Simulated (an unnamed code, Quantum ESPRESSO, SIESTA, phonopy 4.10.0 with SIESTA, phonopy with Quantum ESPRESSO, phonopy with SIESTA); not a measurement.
# Li3SeI (Pm-3m): zone-centre modes from displaced atoms, part 2 of 2

Is this structure of Li3SeI (Pm-3m) stable at the zone centre, and do the programs agree?

Quantum ESPRESSO 7.5; DFT PBE, scalar-relativistic, plane waves, SSSP efficiency pseudopotentials (first level; the others are named where they enter).

So far, highest optical zone-centre mode (no LO-TO term) (cm⁻¹): step 5 (force constants by phonopy, Quantum ESPRESSO PBE (own cell)) 455.

The structure was built from a prototype and need not be the compound's stable phase.

## 7. From forces to phonons, SIESTA PBE DZP

Level of this step: DFT PBE, numerical atomic orbitals (DZP), PseudoDojo norm-conserving pseudopotentials converted to PSML (phonopy 4.10.0 with SIESTA).

Contents of phonons.py:

```python
import numpy as np
import phonopy

ph = phonopy.load('phonopy_disp.yaml', produce_fc=False, is_nac=False)
f = np.load('forces.npy')
ph.forces = f - f.mean(axis=1, keepdims=True)
ph.produce_force_constants()
ph.symmetrize_force_constants()
ph.run_qpoints([[0, 0, 0]])
print('THz', np.round(ph.qpoints.frequencies[0], 3))
ph.set_irreps([0, 0, 0], degeneracy_tolerance=0.05)
ph.show_irreps()
```

Launch:

```bash
$ python phonons.py
```

The log of the run:

```text
THz [-4.89  -4.89  -4.89  -3.756 -3.756 -3.756 -0.    -0.     0.     2.569
  2.569  2.569 14.265 14.265 14.265]

-------------------------------
  Irreducible representations
-------------------------------
q-point: [0. 0. 0.]
Point group: m-3m
Point group at q-point: m-3m

Original rotation matrices:

     1         2         3         4         5         6
 --------  --------  --------  --------  --------  --------
  1  0  0  -1  0  0   0 -1  0   0  1  0  -1  0  0   1  0  0
  0  1  0   0 -1  0   1  0  0  -1  0  0   0 -1  0   0  1  0
  0  0  1   0  0 -1   0  0  1   0  0 -1   0  0  1   0  0 -1

     7         8         9        10        11        12
 --------  --------  --------  --------  --------  --------
  0  1  0   0 -1  0   1  0  0  -1  0  0   0 -1  0   0  1  0
 -1  0  0   1  0  0   0 -1  0   0  1  0  -1  0  0   1  0  0
  0  0  1   0  0 -1   0  0 -1   0  0  1   0  0 -1   0  0  1

    13        14        15        16        17        18
 --------  --------  --------  --------  --------  --------
 -1  0  0   1  0  0   0  1  0   0 -1  0   0  0  1   0  0 -1
  0  1  0   0 -1  0   1  0  0  -1  0  0   1  0  0  -1  0  0
  0  0 -1   0  0  1   0  0 -1   0  0  1   0  1  0   0 -1  0

    19        20        21        22        23        24
 --------  --------  --------  --------  --------  --------
  0  0  1   0  0 -1   0  0  1   0  0 -1   0  0  1   0  0 -1
  0 -1  0   0  1  0  -1  0  0   1  0  0   0  1  0   0 -1  0
  1  0  0  -1  0  0   0 -1  0   0  1  0  -1  0  0   1  0  0

    25        26        27        28        29        30
 --------  --------  --------  --------  --------  --------
  0  0 -1   0  0  1   0  0 -1   0  0  1   0  0 -1   0  0  1
  1  0  0  -1  0  0   0 -1  0   0  1  0  -1  0  0   1  0  0
  0 -1  0   0  1  0  -1  0  0   1  0  0   0  1  0   0 -1  0

    31        32        33        34        35        36
 --------  --------  --------  --------  --------  --------
  0  0 -1   0  0  1   0  1  0   0 -1  0   1  0  0  -1  0  0
[...]
37        38        39        40        41        42
 --------  --------  --------  --------  --------  --------
[...]
43        44        45        46        47        48
 --------  --------  --------  --------  --------  --------
[...]
Transformation matrix:

 1.000  0.000  0.000
 0.000  1.000  0.000
 0.000  0.000  1.000

Rotation matrices after transformation matrix:

     E         i        C4        S4       C4^2       sgh
 --------  --------  --------  --------  --------  --------
[...]
C4        S4       C4^2       sgh       C2        sgd
 --------  --------  --------  --------  --------  --------
[...]
C4^2       sgh       C2        sgd       C3        S6
 --------  --------  --------  --------  --------  --------
[...]
C2        sgd       C3        S6        C4        S4
 --------  --------  --------  --------  --------  --------
[...]
C3        S6        C2        sgd       C3        S6
 --------  --------  --------  --------  --------  --------
[...]
C4        S4        C3        S6        C4        S4
 --------  --------  --------  --------  --------  --------
[...]
0  1  0   0 -1  0   0  0  1   0  0 -1   0  0  1   0  0 -1
  1  0  0  -1  0  0   1  0  0  -1  0  0   0 -1  0   0  1  0

    C3        S6        C2        sgd       C3        S6
 --------  --------  --------  --------  --------  --------
  0 -1  0   0  1  0  -1  0  0   1  0  0   0 -1  0   0  1  0
  0  0  1   0  0 -1   0  0  1   0  0 -1   0  0 -1   0  0  1
 -1  0  0   1  0  0   0  1  0   0 -1  0   1  0  0  -1  0  0

    C2        sgd       C3        S6        C4        S4
 --------  --------  --------  --------  --------  --------
 -1  0  0   1  0  0   0  1  0   0 -1  0   1  0  0  -1  0  0
  0  0 -1   0  0  1   0  0 -1   0  0  1   0  0 -1   0  0  1
  0 -1  0   0  1  0  -1  0  0   1  0  0   0  1  0   0 -1  0

Character table:

  1 (  -4.890): T2u
    ( 3,   0.0) ( 3, 180.0) ( 1, 180.0) ( 1,   0.0) ( 1, 180.0) ( 1,   0.0)
    ( 1, 180.0) ( 1,   0.0) ( 1, 180.0) ( 1,   0.0) ( 1,   0.0) ( 1, 180.0)
    ( 1, 180.0) ( 1,   0.0) ( 1,   0.0) ( 1, 180.0) ( 0,   0.0) ( 0,   0.0)
    ( 1,   0.0) ( 1, 180.0) ( 0,   0.0) ( 0,   0.0) ( 1, 180.0) ( 1,   0.0)
    ( 0,   0.0) ( 0,   0.0) ( 1,   0.0) ( 1, 180.0) ( 0,   0.0) ( 0,   0.0)
    ( 1, 180.0) ( 1,   0.0) ( 0,   0.0) ( 0,   0.0) ( 1, 180.0) ( 1,   0.0)
    ( 0,   0.0) ( 0,   0.0) ( 1,   0.0) ( 1, 180.0) ( 0,   0.0) ( 0,   0.0)
    ( 1,   0.0) ( 1, 180.0) ( 0,   0.0) ( 0,   0.0) ( 1, 180.0) ( 1,   0.0)

  4 (  -3.756): T1u
    ( 3,   0.0) ( 3, 180.0) ( 1,   0.0) ( 1, 180.0) ( 1, 180.0) ( 1,   0.0)
    ( 1,   0.0) ( 1, 180.0) ( 1, 180.0) ( 1,   0.0) ( 1, 180.0) ( 1,   0.0)
    ( 1, 180.0) ( 1,   0.0) ( 1, 180.0) ( 1,   0.0) ( 0,   0.0) ( 0,   0.0)
    ( 1, 180.0) ( 1,   0.0) ( 0,   0.0) ( 0,   0.0) ( 1,   0.0) ( 1, 180.0)
    ( 0,   0.0) ( 0,   0.0) ( 1, 180.0) ( 1,   0.0) ( 0,   0.0) ( 0,   0.0)
    ( 1,   0.0) ( 1, 180.0) ( 0,   0.0) ( 0,   0.0) ( 1,   0.0) ( 1, 180.0)
    ( 0,   0.0) ( 0,   0.0) ( 1, 180.0) ( 1,   0.0) ( 0,   0.0) ( 0,   0.0)
    ( 1, 180.0) ( 1,   0.0) ( 0,   0.0) ( 0,   0.0) ( 1,   0.0) ( 1, 180.0)

  7 (  -0.000): T1u
[...]
10 (   2.569): T1u
[...]
13 (  14.265): T1u
    ( 3,   0.0) ( 3, 180.0) ( 1,   0.0) ( 1, 180.0) ( 1, 180.0) ( 1,   0.0)
    ( 1,   0.0) ( 1, 180.0) ( 1, 180.0) ( 1,   0.0) ( 1, 180.0) ( 1,   0.0)
    ( 1, 180.0) ( 1,   0.0) ( 1, 180.0) ( 1,   0.0) ( 0,   0.0) ( 0,   0.0)
    ( 1, 180.0) ( 1,   0.0) ( 0,   0.0) ( 0,   0.0) ( 1,   0.0) ( 1, 180.0)
    ( 0,   0.0) ( 0,   0.0) ( 1, 180.0) ( 1,   0.0) ( 0,   0.0) ( 0,   0.0)
    ( 1,   0.0) ( 1, 180.0) ( 0,   0.0) ( 0,   0.0) ( 1,   0.0) ( 1, 180.0)
    ( 0,   0.0) ( 0,   0.0) ( 1, 180.0) ( 1,   0.0) ( 0,   0.0) ( 0,   0.0)
    ( 1, 180.0) ( 1,   0.0) ( 0,   0.0) ( 0,   0.0) ( 1,   0.0) ( 1, 180.0)
```

Worked out from the results:

```yaml
highest_optical_zone_centre_mode_no_lo_to_term: 475.8 cm⁻¹
lowest_optical_zone_centre_mode: -163.1 cm⁻¹
```

No LO-TO term; unit eigenvectors of the mass-weighted matrix. Modes at Γ, with each element's share of the kinetic energy (negative means imaginary):

```csv
mode,frequency (cm⁻¹),symmetry,I %,Se %,Li %
1,-163.1,T2u,0,0,100
2,-163.1,T2u,0,0,100
3,-163.1,T2u,0,0,100
4,-125.3,T1u,10,0,90
5,-125.3,T1u,10,0,90
6,-125.3,T1u,10,0,90
7,0.0,T1u,56,35,9
8,0.0,T1u,56,35,9
9,0.0,T1u,56,35,9
10,85.7,T1u,34,58,8
11,85.7,T1u,34,58,8
12,85.7,T1u,34,58,8
13,475.8,T1u,0,7,93
14,475.8,T1u,0,7,93
15,475.8,T1u,0,7,93
```

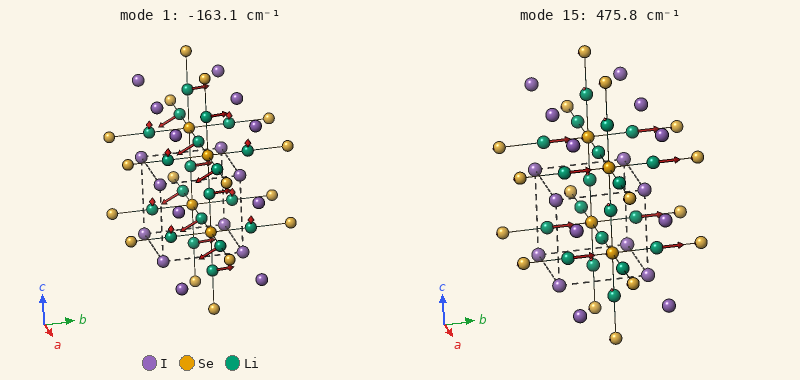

Displacement patterns of modes 1 and 15 at Γ; arrows are exaggerated. 2×1×2 cells are drawn. Some periodic images of atoms are drawn too.

The highest optical mode goes from 455 cm⁻¹ in the first level to 476 cm⁻¹ in the same cell.

## 8. Side by side: Quantum ESPRESSO PBE SSSP efficiency 60 (own cell) and SIESTA PBE DZP

Modes are matched by rank at each shared wavevector, so modes of unlike symmetry can be paired where their order differs.

The SIESTA run has an energy shift of 0.02 Ry.

Worked out from the results:

| Property | Result |
| --- | --- |
| root-mean-square difference | 37.35 cm⁻¹ |
| largest difference | 65.37 cm⁻¹ |

Mode numbers are those of the first run; the acoustic modes at Γ are left out. Frequencies side by side, by row:

```csv
q (reciprocal lattice),mode,Quantum ESPRESSO PBE SSSP efficiency 60 (own cell) (cm⁻¹),SIESTA PBE DZP (cm⁻¹)
0 0 0,1,-97.74,-163.1
0 0 0,2,-97.74,-163.1
0 0 0,3,-97.74,-163.1
0 0 0,4,-96.24,-125.3
0 0 0,5,-96.24,-125.3
0 0 0,6,-96.24,-125.3
0 0 0,10,89.27,85.69
0 0 0,11,89.27,85.69
0 0 0,12,89.27,85.69
0 0 0,13,454.6,475.8
0 0 0,14,454.6,475.8
0 0 0,15,454.6,475.8
```

The largest difference on the solved modes is 65.4 cm⁻¹, 14 % of the first level's highest frequency, between 98i and 163i cm⁻¹ as paired by rank.

## 9. Forces on displaced atoms, SIESTA PBE DZP

Contents of forces.py:

```python
import os
import numpy as np
from ase.io import read, write
from ase.units import Rydberg
from ase.calculators.siesta import Siesta
from ase.calculators.siesta.parameters import Species
from glob import glob

def calculator(label):
    return Siesta(label='siesta', directory=label, command='mpirun -n 4 siesta < PREFIX.fdf > PREFIX.out', xc='PBE', basis_set='DZP',
                  energy_shift=0.005 * Rydberg, mesh_cutoff=800 * Rydberg, spin='non-polarized', pseudo_path=os.path.abspath('pseudo'), symlink_pseudos=True,
                  species=[Species(symbol=e, basis_set='DZP', pseudopotential=e + '.psml') for e in ['I', 'Se', 'Li']],
                  fdf_arguments={'kgrid.MonkhorstPack': ['4 0 0 0.0', '0 4 0 0.0', '0 0 4 0.0'], 'SCF.DM.Tolerance': 1e-6, 'MaxSCFIterations': 200, 'SCF.MustConverge': True,
                                 'ElectronicTemperature': '0.01 eV', 'SCF.Mixer.Weight': 0.2, 'SCF.Mixer.History': 8, 'Diag.ParallelOverK': True, 'PAO.Polarization.NonPerturbative': True,
                                 'Grid.CellSampling': ['0.5 0.5 0.0', '0.5 0.0 0.5', '0.0 0.5 0.5']})

forces = []
for name in sorted(glob('POSCAR-*')):
    atoms = read(name, format='vasp')
    atoms.calc = calculator(name.replace('POSCAR', 'disp'))
    forces.append(atoms.get_forces())
    print(name, 'energy', round(atoms.get_potential_energy(), 6), 'eV  largest force', round(float(abs(forces[-1]).max()), 5), 'eV/A', flush=True)
np.save('forces.npy', np.array(forces))
```

Contents of POSCAR:

```
I  Se Li
 1.0000000000000000
     4.9250876999999997    0.0000000000000000    0.0000000000000000
     0.0000000000000000    4.9250876999999997    0.0000000000000000
     0.0000000000000000    0.0000000000000000    4.9250876999999997
 I   Se  Li 
   1   1   3
Direct
  0.0000000000000000  0.0000000000000000  0.0000000000000000
  0.5000000000000000  0.5000000000000000  0.5000000000000000
  0.5000000000000000  0.5000000000000000  0.0000000000000000
  0.5000000000000000  0.0000000000000000  0.5000000000000000
  0.0000000000000000  0.5000000000000000  0.5000000000000000
```

Contents of displace.py:

```python
import phonopy
from phonopy.interface.calculator import read_crystal_structure, write_supercells_with_displacements

cell, info = read_crystal_structure('POSCAR', interface_mode='vasp')
ph = phonopy.Phonopy(cell, supercell_matrix=[1, 1, 1], primitive_matrix='P')
ph.generate_displacements(distance=0.02)
write_supercells_with_displacements('vasp', ph.supercell, ph.supercells_with_displacements)
ph.save('phonopy_disp.yaml')
print(len(ph.supercells_with_displacements), 'displaced supercells of', len(ph.supercell), 'atoms')
```

Launch:

```bash
$ python displace.py
$ python forces.py
```

The log of the run:

```text
POSCAR-001 energy -4243.634249 eV  largest force 0.02094 eV/A
POSCAR-002 energy -4243.633187 eV  largest force 0.11461 eV/A
POSCAR-003 energy -4243.633815 eV  largest force 0.07714 eV/A
```

Worked out from the results:

```yaml
net_force_left_over_by_displaced_cell: 3.80e-4, 1.00e-4, 1.00e-5 eV/Å
```

The largest force components lie between 0.021 and 0.11 eV/Å.

## 10. From forces to phonons, SIESTA PBE DZP

phonons.py is that of step 7.

Launch:

```bash
$ python phonons.py
```

The log of the run:

```text
THz [-3.71  -3.71  -3.71  -3.492 -3.492 -3.492 -0.    -0.     0.     2.563
  2.563  2.563 14.372 14.372 14.372]

-------------------------------
  Irreducible representations
-------------------------------
q-point: [0. 0. 0.]
Point group: m-3m
Point group at q-point: m-3m

Original rotation matrices:

     1         2         3         4         5         6
 --------  --------  --------  --------  --------  --------
  1  0  0  -1  0  0   0 -1  0   0  1  0  -1  0  0   1  0  0
  0  1  0   0 -1  0   1  0  0  -1  0  0   0 -1  0   0  1  0
  0  0  1   0  0 -1   0  0  1   0  0 -1   0  0  1   0  0 -1

     7         8         9        10        11        12
 --------  --------  --------  --------  --------  --------
[...]
13        14        15        16        17        18
 --------  --------  --------  --------  --------  --------
[...]
37        38        39        40        41        42
[...]
43        44        45        46        47        48
[...]
Transformation matrix:

 1.000  0.000  0.000
 0.000  1.000  0.000
[...]
C2        sgd       C3        S6        C4        S4
[...]
C3        S6        C2        sgd       C3        S6
[...]
C4        S4        C3        S6        C4        S4
[...]
C3        S6        C2        sgd       C3        S6
 --------  --------  --------  --------  --------  --------
[...]
C2        sgd       C3        S6        C4        S4
 --------  --------  --------  --------  --------  --------
[...]
0  0 -1   0  0  1   0  0 -1   0  0  1   0  0 -1   0  0  1
  0 -1  0   0  1  0  -1  0  0   1  0  0   0  1  0   0 -1  0

Character table:

  1 (  -3.710): T2u
    ( 3,   0.0) ( 3, 180.0) ( 1, 180.0) ( 1,   0.0) ( 1, 180.0) ( 1,   0.0)
    ( 1, 180.0) ( 1,   0.0) ( 1, 180.0) ( 1,   0.0) ( 1,   0.0) ( 1, 180.0)
    ( 1, 180.0) ( 1,   0.0) ( 1,   0.0) ( 1, 180.0) ( 0,   0.0) ( 0,   0.0)
[...]
4 (  -3.492): T1u
[...]
7 (  -0.000): T1u
[...]
10 (   2.563): T1u
[...]
13 (  14.372): T1u
[...]
( 0,   0.0) ( 0,   0.0) ( 1, 180.0) ( 1,   0.0) ( 0,   0.0) ( 0,   0.0)
    ( 1, 180.0) ( 1,   0.0) ( 0,   0.0) ( 0,   0.0) ( 1,   0.0) ( 1, 180.0)
```

Numbers from this step:

| Property | Result |
| --- | --- |
| highest optical zone-centre mode (no LO-TO term) | 479.4 cm⁻¹ |
| lowest optical zone-centre mode | -123.7 cm⁻¹ |

No LO-TO term; unit eigenvectors of the mass-weighted matrix. The modes at Γ (shares of kinetic energy by element, %) (negative means imaginary):

```csv
mode,frequency (cm⁻¹),symmetry,I %,Se %,Li %
1,-123.7,T2u,0,0,100
2,-123.7,T2u,0,0,100
3,-123.7,T2u,0,0,100
4,-116.5,T1u,11,0,89
5,-116.5,T1u,11,0,89
6,-116.5,T1u,11,0,89
7,0.0,T1u,56,35,9
8,0.0,T1u,56,35,9
9,0.0,T1u,56,35,9
10,85.5,T1u,33,58,9
11,85.5,T1u,33,58,9
12,85.5,T1u,33,58,9
13,479.4,T1u,0,7,93
14,479.4,T1u,0,7,93
15,479.4,T1u,0,7,93
```

The highest optical mode goes from 455 cm⁻¹ in the first level to 479 cm⁻¹ in the same cell.

## 11. The two compared: Quantum ESPRESSO PBE SSSP efficiency 60 (own cell) and SIESTA PBE DZP

Modes are paired by rank here, not by symmetry.

The SIESTA run has an energy shift of 0.005 Ry.

Worked out from the results:

```
root-mean-square difference : 20.7 cm⁻¹
largest difference          : 26 cm⁻¹
```

Mode numbers are those of the first run; the acoustic modes at Γ are left out. Frequencies side by side, by row:

```csv
q (reciprocal lattice),mode,Quantum ESPRESSO PBE SSSP efficiency 60 (own cell) (cm⁻¹),SIESTA PBE DZP (cm⁻¹)
0 0 0,1,-97.74,-123.7
0 0 0,2,-97.74,-123.7
0 0 0,3,-97.74,-123.7
0 0 0,4,-96.24,-116.5
0 0 0,5,-96.24,-116.5
0 0 0,6,-96.24,-116.5
0 0 0,10,89.27,85.49
0 0 0,11,89.27,85.49
0 0 0,12,89.27,85.49
0 0 0,13,454.6,479.4
0 0 0,14,454.6,479.4
0 0 0,15,454.6,479.4
```

The largest difference on the solved modes is 26.0 cm⁻¹, 5.7 % of the first level's highest frequency, between 98i and 124i cm⁻¹ as paired by rank.

## 12. The ladder

Results are set side by side.

Optical modes at the zone centre, no LO-TO term. Levels:

```csv
level,volume (Å³/atom),highest (cm⁻¹),median (cm⁻¹),lowest optical (cm⁻¹),imaginary modes
Quantum ESPRESSO PBE SSSP efficiency 60 (own cell),23.89,454.6,-3.5,-97.7,6
SIESTA PBE DZP,23.89,475.8,-19.8,-163.1,6
SIESTA PBE DZP,23.89,479.4,-15.5,-123.7,6
```

The highest mode spans 454.6 to 479.4 cm⁻¹ over the rows.

## 13. What came out

| Item | Value |
| --- | --- |
| space group after relaxation | Pm-3m |
| highest and lowest optical mode, Quantum ESPRESSO PBE SSSP efficiency 60 (own cell) | 455 and -98 cm⁻¹ |
| highest and lowest optical mode, SIESTA PBE DZP | 476 and -163 cm⁻¹ |
| highest and lowest optical mode, SIESTA PBE DZP | 479 and -124 cm⁻¹ |
| highest optical zone-centre mode (no LO-TO term) (first level) | 454.6 cm⁻¹ |

In words: With Quantum ESPRESSO PBE the optical modes of Li3SeI at the zone centre run from 98i to 455 cm⁻¹, so the structure is a saddle point at this level. Without the LO-TO term the highest polar mode is the transverse one. In the first level's cell, SIESTA PBE DZP misses Quantum ESPRESSO PBE SSSP efficiency 60 by 4.6 %, and SIESTA PBE DZP, the farthest, misses it by 8.2 % of its highest frequency (root mean square). Imaginary modes count as negative numbers here; near zero a small change of the force constants moves a frequency far, so these shares overstate differences in soft modes and another measure could rank the levels otherwise. Where modes are paired by rank, a crossing of modes can hide larger changes than these shares show. Every level has imaginary modes at the zone centre, so this structure is a saddle point. No LO-TO term was added to the displaced-cell results, so polar modes near Γ lack their splitting. These are harmonic frequencies at zero temperature: anharmonic shifts and linewidths and thermal expansion are left out. Spin-orbit coupling is left out, which can matter for the heavy elements here. The structure is a hypothetical one, built on a prototype.

[Host names and launcher messages were left out of these logs when they were recorded.]

[Logs are printed without paths, hosts, clocks, repeated set-up lines and the standing remarks that a program may print on its own settings, such as how far it seeks lower states.]

[Hosts, paths, dates, database ids (printed as entryN), source tags and the programs' standing remarks are cut or masked in the printed files.]
